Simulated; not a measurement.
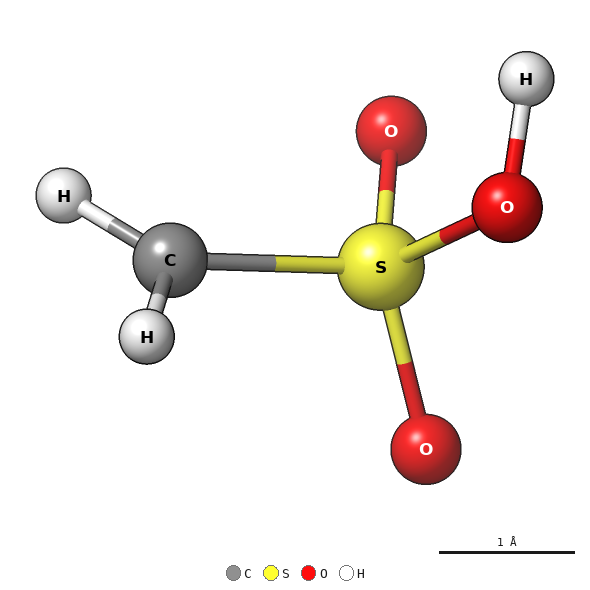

Starting geometry of the run.

Input:

```yaml
crystal:
  periodic: [false, false, false]
  atoms:
    - {symbol: C, position_ang: [0.840597, 0.685670, 0.514354]}
    - {symbol: S, position_ang: [-0.138395, -0.192722, -0.591518]}
    - {symbol: O, position_ang: [-0.518179, 0.678217, -1.650415]}
    - {symbol: O, position_ang: [0.467428, -1.462448, -0.836037]}
    - {symbol: O, position_ang: [-1.469444, -0.438032, 0.248544]}
    - {symbol: H, position_ang: [1.871553, 0.384015, 0.628848]}
    - {symbol: H, position_ang: [0.442099, 1.590001, 0.952154]}
    - {symbol: H, position_ang: [-1.403460, -1.301702, 0.678269]}
basis:
  gaussian: {orbitals: def2-SVP}
magnetization: {spin_polarized: true, initial_magnetization: 1}
hamiltonian: {xc: {name: r2SCAN}, dispersion: rvv10}
md: {timestep: 2 fs, n_steps: 20, ensemble: nvt_langevin, temperature: 700, initial_velocities: maxwell_boltzmann, friction: 0.01, seed: 575}
```

Command:

```sh
dft run in.yaml --threads 4 --pin off --events-out ev --progress --plain --max-ram 10444MiB
```

Result (its end):

```
mean field -18043.06340901 eV, -663.0703502536 hartree, gradient 1.8e-5 eV, S^2 0.756456; 1 other end points of the search recorded, 0 dependent functions left out
the calculation of the forces begins
reference -18043.06341613 eV, -663.0703505153 hartree; 25, 24 occupied and 64, 65 virtual orbitals, 966 factors
md step    20: t =    40.00 fs  T =   810.4 K  F+E_penalty+E_count = -18043.06340901 eV  E_kin = 0.837983 eV  (35 SCF iters)
Total energy: -18043.06341613 eV, -663.0703505153 hartree
Atom 0 at     1.009534     0.618384     0.332852 Å, force     0.662801    -0.252264     0.516545 eV/Å
Atom 1 at    -0.055084    -0.237887    -0.653962 Å, force    -1.358370     2.103112    -1.136652 eV/Å
Atom 2 at    -0.233512     0.660680    -1.822686 Å, force    -0.513856    -1.010830     1.238680 eV/Å
Atom 3 at     0.266260    -1.624915    -0.858896 Å, force     0.106575    -1.082849     0.350005 eV/Å
Atom 4 at    -1.417122    -0.046110     0.355062 Å, force     0.161627    -1.214568    -0.057429 eV/Å
Atom 5 at     1.956079     0.199341     0.618763 Å, force     0.633214    -0.231608     0.135474 eV/Å
Atom 6 at     0.661911     1.580150     0.653826 Å, force    -0.153257     0.666403     0.191895 eV/Å
Atom 7 at    -1.533420    -0.820712     0.992067 Å, force     0.461266     1.022604    -1.238519 eV/Å
Dipole moment:     0.178997     0.011197     0.822514 e Å
```

Self-consistency was reached.

Time and hardware: a run of the calculation behind this (8 atoms in its input) took 2.2 min of wall time on 4 threads of Arm Neoverse N1. The host was shared, and the program was a development build.
